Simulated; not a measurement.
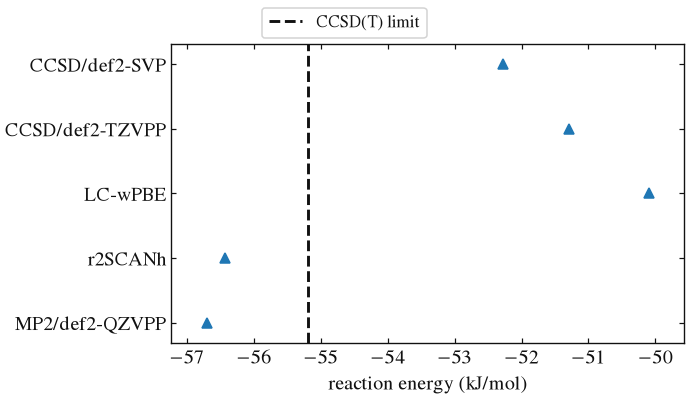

Electronic reaction energy of CH₇FSiSn (F[CH]([SiH3])[SnH3]) + B₂SiH₆ (BB[SiH3]) → B₂SnSiH₈ (B[B]([SiH3])[SnH3]) + CH₅FSi (FC[SiH3]) (SMILES in brackets) at several levels (functionals in def2-TZVPP unless a basis is named), isolated molecules at PBE0-D4 triple-zeta geometries, minima by their frequencies, no zero-point or thermal terms. The line is frozen-core CCSD(T) at the basis limit (MP2 extrapolated from triple and quadruple zeta, plus CCSD(T) less MP2 in a smaller set). The distance of CCSD/def2-SVP, CCSD/def2-TZVPP and MP2/def2-QZVPP to the limit includes basis error. Core potentials past Kr.

Which level comes closest to the line (CCSD(T) limit), and which misses most?

Answer. Closest r2SCANh (−56.4 kJ/mol), against −55.2 kJ/mol; farthest LC-wPBE (−50.1 kJ/mol).

What range do the values span, the line included?

Answer. From −56.7 kJ/mol (MP2/def2-QZVPP) to −50.1 kJ/mol (LC-wPBE).

Note: outer-core shells are correlated without core-valence functions, which makes the correlated values less sure; spin-orbit coupling is left out, and with Sn it can shift these values.
